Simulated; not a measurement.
## Run report: AlSnNH6, nudged elastic band

System: AlSnNH6.
Method: RKS PBE-D4/def2-SVP.

It belongs to a series of runs on one base structure; here: band between the two ends.

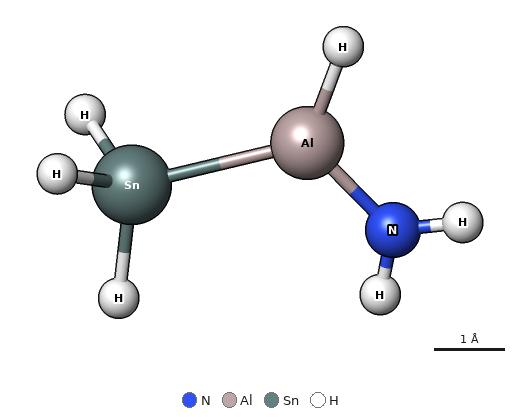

*The starting structure (ball-and-stick view, seen at a tilt). Sticks mark near contacts.*

Bond lengths as drawn: Al–H 1.60 Å, Al–N 1.79 Å, Al–Sn 2.66 Å, H–N 1.02 Å and H–Sn 1.73 to 1.74 Å.

### Results in brief

```json
{"quantity": "outcome", "value": "converged"}
{"quantity": "highest image above the start", "value": "0.533 eV"}
{"quantity": "highest image above the end", "value": "0.533 eV"}
{"quantity": "hardware", "value": "1 thread of Arm Neoverse V1, 24 GiB of memory available, shared host"}
{"quantity": "wall time", "value": "3.1 min"}
{"quantity": "peak memory", "value": "0.12 GiB"}
```

Whether the highest image is a saddle point, and of what order, was not checked.

### The input
```yaml
crystal:
  periodic: [false, false, false]
  atoms:
    - { symbol: "N", position_ang: [-1.145358, 0.948615, -1.470283] }
    - { symbol: Al, position_ang: [0.169728, 1.04701, -0.265493] }
    - { symbol: Sn, position_ang: [0.702922, -1.151954, 1.132375] }
    - { symbol: H, position_ang: [-1.708542, 0.117846, -1.669819] }
    - { symbol: H, position_ang: [-1.447934, 1.722141, -2.06897] }
    - { symbol: H, position_ang: [0.918803, 2.454451, -0.124652] }
    - { symbol: H, position_ang: [2.35382, -1.665715, 0.996057] }
    - { symbol: H, position_ang: [-0.258863, -2.510174, 0.638495] }
    - { symbol: H, position_ang: [0.415423, -0.962219, 2.83229] }
basis:
  gaussian: { orbitals: def2-SVP }
hamiltonian:
  xc: pbe
  dispersion: d4
neb:
  order_check: false
  images: 9
  f_tol: 0.05
  max_iterations: 60
  initial_path: idpp
  final_atoms:
    - { symbol: "N", position_ang: [-1.13614414, 0.94526909, -1.47987952] }
    - { symbol: Al, position_ang: [0.15977571, 1.05129501, -0.25460117] }
    - { symbol: Sn, position_ang: [0.70042524, -1.1516173, 1.13362953] }
    - { symbol: H, position_ang: [-1.44096557, 1.71813594, -2.07846309] }
    - { symbol: H, position_ang: [-1.68517922, 0.10777405, -1.68977288] }
    - { symbol: H, position_ang: [0.88900011, 2.46563291, -0.09301471] }
    - { symbol: H, position_ang: [2.34450024, -1.67702337, 0.96271245] }
    - { symbol: H, position_ang: [-0.28250997, -2.50188226, 0.66019326] }
    - { symbol: H, position_ang: [0.45109662, -0.95758308, 2.83919613] }
```

Launched with:
```bash
dft run input.yaml --threads 1 --pin off --max-ram 2048MiB --backend cpu --events-out ev --progress --plain --runs-dir out
```

### The program's output
```
Engine: dft, aarch64-unknown-linux-gnu
Functional definition: PBE
  parameter kappa = 0.804
  parameter beta = 0.06672455060314922
  exchange = pbe_x(kappa = kappa, mu = beta*pi^2/3)
  correlation = pbe_c(beta = beta)
1004 factors; their error is unknown
mean field evaluation 1: about -13997.8566 eV, gradient 6.5e1 eV
mean field evaluation 2: about -13944.3938 eV, gradient 1.3e2 eV
mean field evaluation 4: about -14006.9503 eV, gradient 6.6e0 eV
mean field evaluation 8: about -14007.1716 eV, gradient 1.1e-1 eV
mean field evaluation 16: about -14007.1383 eV, gradient 1.7e-4 eV
mean field -14007.13825347 eV, -514.7528364357 hartree, gradient 1.9e-5 eV, S^2 0.000000; 0 other end points of the search recorded, 0 dependent functions left out
the calculation of the forces begins
reference -14007.13830020 eV, -514.7528381532 hartree; 24, 24 occupied and 64, 64 virtual orbitals, 1004 factors
1004 factors; their error is unknown
mean field evaluation 32: about -14007.1383 eV, gradient 2.1e-3 eV
mean field -14007.13828748 eV, -514.7528376857 hartree, gradient 1.9e-5 eV, S^2 0.000000; 0 other end points of the search recorded, 0 dependent functions left out
[... from here on the field's lines of each further geometry are left out, up to the last ...]
NEB iter   1: max|band force component| = 3.760e-1 eV/Å  barrier→ = 0.5881 eV  barrier← = 0.5881 eV  CI = image 5  Δτ_max = 0.1593 Å  (286 SCF iters)
NEB iter   2: max|band force component| = 3.512e-1 eV/Å  barrier→ = 0.5843 eV  barrier← = 0.5843 eV  CI = image 5  Δτ_max = 0.1024 Å  (235 SCF iters)
NEB iter   3: max|band force component| = 2.068e-1 eV/Å  barrier→ = 0.5534 eV  barrier← = 0.5535 eV  CI = image 5  Δτ_max = 0.0541 Å  (234 SCF iters)
NEB iter   4: max|band force component| = 1.701e-1 eV/Å  barrier→ = 0.5445 eV  barrier← = 0.5445 eV  CI = image 5  Δτ_max = 0.0669 Å  (238 SCF iters)
NEB iter   5: max|band force component| = 1.239e-1 eV/Å  barrier→ = 0.5360 eV  barrier← = 0.5360 eV  CI = image 5  Δτ_max = 0.0285 Å  (236 SCF iters)
NEB iter   6: max|band force component| = 8.501e-2 eV/Å  barrier→ = 0.5336 eV  barrier← = 0.5336 eV  CI = image 5  Δτ_max = 0.0289 Å  (242 SCF iters)
the calculation of the forces begins
reference -14007.11793918 eV, -514.7520898994 hartree; 24, 24 occupied and 64, 64 virtual orbitals, 1004 factors
1004 factors; their error is unknown
mean field -14006.60923577 eV, -514.7333953939 hartree, gradient 1.4e-5 eV, S^2 0.000000; 1 other end points of the search recorded, 0 dependent functions left out
the calculation of the forces begins
reference -14006.60928415 eV, -514.7333971718 hartree; 24, 24 occupied and 64, 64 virtual orbitals, 1004 factors
NEB iter   7: max|band force component| = 3.677e-2 eV/Å  barrier→ = 0.5326 eV  barrier← = 0.5327 eV  CI = image 5  Δτ_max = 0.0000 Å  (485 SCF iters)
```

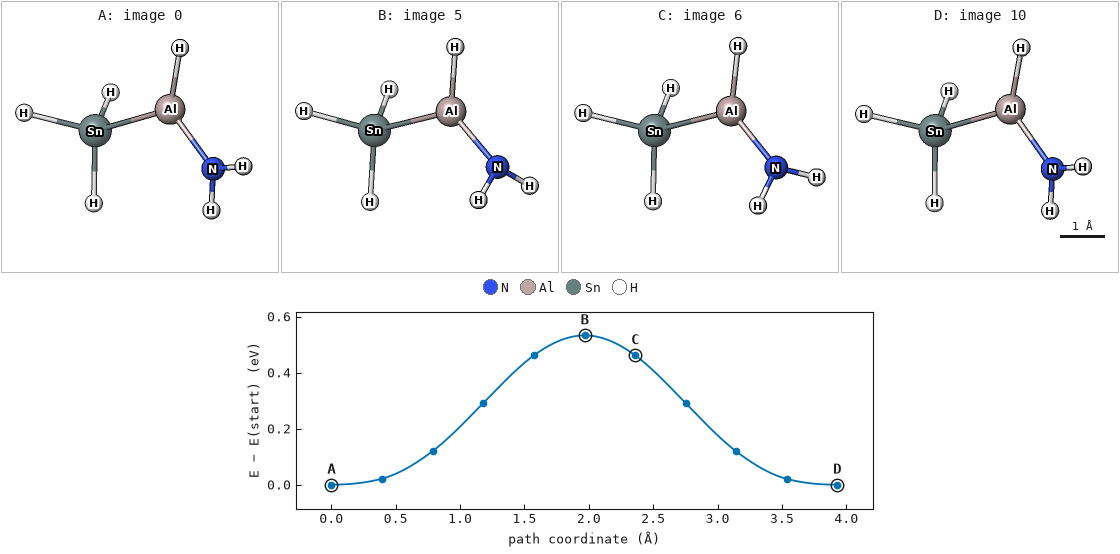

*Images of the last band (counted from 0; ball-and-stick, seen at a tilt) above the energy along the path; the line is a cubic interpolation that uses the forces.*

The highest image is number 5, 0.533 eV above the start and 0.533 eV above the end (the climbing image); start and end have the same energy. The path is 3.93 Å long. The band converged in 7 iterations.

```
Total energy: -14006.76011533 eV, -514.7389401155 hartree
Atom 0 at    -1.363788     1.173403    -1.384884 Å, force     0.034515    -0.028689    -0.036426 eV/Å
Atom 1 at    -0.037143     1.093366    -0.146479 Å, force    -0.010521     0.001524     0.007778 eV/Å
Atom 2 at     0.878338    -1.179919     0.945817 Å, force     0.003697     0.004632     0.002539 eV/Å
Atom 3 at    -2.324402     0.910973    -1.136708 Å, force    -0.005512     0.002292     0.022269 eV/Å
Atom 4 at    -1.187392     0.776898    -2.316387 Å, force    -0.015555     0.018098     0.005451 eV/Å
Atom 5 at     0.643438     2.468662     0.316751 Å, force    -0.002967     0.003713     0.000912 eV/Å
Atom 6 at     2.587077    -1.387343     0.703701 Å, force     0.000292    -0.002920     0.002352 eV/Å
Atom 7 at     0.140311    -2.632547     0.348026 Å, force    -0.004920     0.000929    -0.005458 eV/Å
Atom 8 at     0.663560    -1.223492     2.670163 Å, force     0.000970     0.000421     0.000583 eV/Å
Dipole moment:    -0.286149     0.026650    -0.266039 e Å
this run last wrote the band of iteration 7 to [file]
```

### The last band as extended XYZ (Å, eV, eV/Å)
```
9
Properties=species:S:1:pos:R:3:forces:R:3 image=0 energy=-14007.29268
N    -1.1454    0.9486   -1.4703   -0.0102  -0.0064  -0.0087
Al    0.1697    1.0470   -0.2655    0.0087   0.0049   0.0059
Sn    0.7029   -1.1520    1.1324   -0.0007  -0.0024  -0.0027
H    -1.7085    0.1178   -1.6698    0.0069   0.0046   0.0044
H    -1.4479    1.7221   -2.0690    0.0023   0.0024   0.0018
H     0.9188    2.4545   -0.1247   -0.0059  -0.0078  -0.0017
H     2.3538   -1.6657    0.9961    0.0000   0.0027  -0.0005
H    -0.2589   -2.5102    0.6385   -0.0018   0.0006  -0.0004
H     0.4154   -0.9622    2.8323    0.0007   0.0014   0.0019
9
Properties=species:S:1:pos:R:3:forces:R:3 image=1 energy=-14007.27130
N    -1.2129    0.9753   -1.4310    0.0081   0.0085  -0.0122
Al    0.1168    1.0373   -0.2396    0.0190  -0.0104   0.0010
Sn    0.7069   -1.1592    1.1367    0.0082  -0.0006   0.0004
H    -1.9028    0.2271   -1.5315    0.0500  -0.0583  -0.0355
H    -1.3762    1.6901   -2.1455   -0.0639   0.0608   0.0562
H     0.9584    2.3961   -0.1629    0.0031   0.0016  -0.0274
H     2.4014   -1.4968    0.9607   -0.0009  -0.0197   0.0163
H    -0.1157   -2.5768    0.5678   -0.0137   0.0011   0.0044
H     0.4240   -1.0930    2.8453   -0.0098   0.0168  -0.0033
9
Properties=species:S:1:pos:R:3:forces:R:3 image=2 energy=-14007.17296
N    -1.2610    1.0019   -1.4009    0.0032  -0.0409  -0.0206
Al    0.0602    1.0580   -0.1959    0.0405  -0.0286   0.0208
Sn    0.7273   -1.1614    1.1125   -0.0096   0.0052   0.0202
H    -2.0584    0.3619   -1.3779    0.1000  -0.1625  -0.0825
H    -1.2762    1.5270   -2.2792   -0.1131   0.2197   0.1079
H     0.9187    2.4026   -0.0676    0.0328  -0.0036  -0.0963
H     2.4305   -1.4218    0.8697   -0.0186   0.0017   0.0217
H    -0.0378   -2.5973    0.5105   -0.0299   0.0058   0.0081
H     0.4968   -1.1709    2.8288   -0.0053   0.0032   0.0207
9
Properties=species:S:1:pos:R:3:forces:R:3 image=3 energy=-14007.00146
N    -1.3165    1.0649   -1.3722    0.0204  -0.0894   0.0155
Al    0.0198    1.0752   -0.1697    0.0160  -0.0281   0.0123
Sn    0.7681   -1.1687    1.0660   -0.0207   0.0119   0.0405
H    -2.1761    0.5216   -1.2624    0.0824  -0.2367  -0.0668
H    -1.2032    1.2982   -2.3627   -0.0982   0.3340   0.0601
H     0.8445    2.4275    0.0631    0.0696  -0.0048  -0.1270
H     2.4741   -1.4002    0.7995   -0.0364   0.0242   0.0142
H     0.0250   -2.6115    0.4530   -0.0335   0.0065   0.0089
H     0.5642   -1.2070    2.7853    0.0002  -0.0175   0.0423
9
Properties=species:S:1:pos:R:3:forces:R:3 image=4 energy=-14006.83126
N    -1.3565    1.1392   -1.3679    0.0076  -0.0497   0.0190
Al   -0.0117    1.0862   -0.1576   -0.0119  -0.0148  -0.0025
Sn    0.8214   -1.1759    1.0082   -0.0232   0.0097   0.0360
H    -2.2638    0.7016   -1.1806    0.0424  -0.1893  -0.0103
H    -1.1705    1.0369   -2.3720   -0.0375   0.2414  -0.0021
H     0.7506    2.4507    0.1935    0.0654  -0.0015  -0.0857
H     2.5292   -1.3934    0.7490   -0.0249   0.0207   0.0058
H     0.0847   -2.6236    0.3978   -0.0215   0.0030   0.0045
H     0.6167   -1.2217    2.7296    0.0036  -0.0196   0.0354
9
Properties=species:S:1:pos:R:3:forces:R:3 image=5 energy=-14006.76007
N    -1.3638    1.1734   -1.3849    0.0345  -0.0287  -0.0364
Al   -0.0371    1.0934   -0.1465   -0.0105   0.0015   0.0078
Sn    0.8783   -1.1799    0.9458    0.0037   0.0046   0.0025
H    -2.3244    0.9110   -1.1367   -0.0055   0.0023   0.0223
H    -1.1874    0.7769   -2.3164   -0.0156   0.0181   0.0055
H     0.6434    2.4687    0.3168   -0.0030   0.0037   0.0009
H     2.5871   -1.3873    0.7037    0.0003  -0.0029   0.0024
H     0.1403   -2.6325    0.3480   -0.0049   0.0009  -0.0055
H     0.6636   -1.2235    2.6702    0.0010   0.0004   0.0006
9
Properties=species:S:1:pos:R:3:forces:R:3 image=6 energy=-14006.83114
N    -1.3530    1.1218   -1.3819    0.0441  -0.0652  -0.0302
Al   -0.0490    1.0913   -0.1282   -0.0009  -0.0084   0.0059
Sn    0.9416   -1.1791    0.8902    0.0312   0.0023  -0.0305
H    -2.3499    1.1555   -1.1444    0.0110   0.2345  -0.0356
H    -1.2632    0.5623   -2.2358   -0.0425  -0.1781   0.0592
H     0.5191    2.4849    0.4213   -0.0847   0.0162   0.0752
H     2.6482   -1.3855    0.6598    0.0314  -0.0240   0.0043
H     0.1946   -2.6315    0.3034    0.0064   0.0018  -0.0202
H     0.7116   -1.2196    2.6156    0.0040   0.0208  -0.0280
9
Properties=species:S:1:pos:R:3:forces:R:3 image=7 energy=-14007.00161
N    -1.3651    1.0388   -1.3398    0.0182  -0.1033   0.0074
Al   -0.0590    1.0849   -0.1060    0.0177  -0.0162   0.0226
Sn    0.9996   -1.1751    0.8397    0.0372   0.0018  -0.0314
H    -2.3166    1.3915   -1.2070    0.0824   0.3177  -0.1268
H    -1.3701    0.3815   -2.1237   -0.0899  -0.2183   0.1158
H     0.3917    2.4953    0.5036   -0.1252   0.0164   0.0822
H     2.7044   -1.3750    0.6087    0.0382  -0.0239  -0.0021
H     0.2487   -2.6275    0.2589    0.0124   0.0045  -0.0311
H     0.7665   -1.2144    2.5656    0.0090   0.0212  -0.0367
9
Properties=species:S:1:pos:R:3:forces:R:3 image=8 energy=-14007.17366
N    -1.3971    0.9762   -1.2815   -0.0090  -0.0510   0.0131
Al   -0.0796    1.0756   -0.0744    0.0108  -0.0109   0.0356
Sn    1.0460   -1.1712    0.8007    0.0190   0.0030  -0.0151
H    -2.2197    1.5838   -1.3164    0.1247   0.1916  -0.1426
H    -1.5000    0.2307   -1.9740   -0.0997  -0.1387   0.1212
H     0.2651    2.5011    0.5664   -0.0926   0.0100   0.0432
H     2.7493   -1.3492    0.5452    0.0205  -0.0058  -0.0140
H     0.3015   -2.6218    0.2073    0.0146   0.0052  -0.0259
H     0.8346   -1.2252    2.5269    0.0117  -0.0035  -0.0156
9
Properties=species:S:1:pos:R:3:forces:R:3 image=9 energy=-14007.27196
N    -1.4285    0.9468   -1.2322    0.0054  -0.0331  -0.0001
Al   -0.1213    1.0720   -0.0204   -0.0080   0.0097   0.0182
Sn    1.0725   -1.1627    0.7856   -0.0052  -0.0003   0.0039
H    -2.0916    1.6914   -1.4633    0.0651   0.0548  -0.0626
H    -1.6460    0.1120   -1.7823   -0.0501  -0.0329   0.0570
H     0.1684    2.5190    0.5976   -0.0268   0.0069   0.0067
H     2.7707   -1.2815    0.4625   -0.0010   0.0124  -0.0148
H     0.3539   -2.6052    0.1415    0.0090   0.0040  -0.0100
H     0.9220   -1.2919    2.5110    0.0115  -0.0215   0.0016
9
Properties=species:S:1:pos:R:3:forces:R:3 image=10 energy=-14007.29274
N    -1.1165    0.9377   -1.4995    0.0004  -0.0018   0.0019
Al    0.1592    1.0516   -0.2538   -0.0040  -0.0022  -0.0034
Sn    0.6873   -1.1466    1.1467    0.0001   0.0017   0.0007
H    -1.4151    1.7082   -2.1042    0.0030  -0.0051   0.0049
H    -1.6584    0.0975   -1.7167   -0.0010   0.0040  -0.0033
H     0.8795    2.4694   -0.0831    0.0018   0.0044   0.0002
H     2.3362   -1.6650    1.0030   -0.0004  -0.0003  -0.0002
H    -0.2820   -2.5020    0.6599   -0.0001  -0.0001   0.0000
H     0.4099   -0.9508    2.8477    0.0001  -0.0005  -0.0008
```
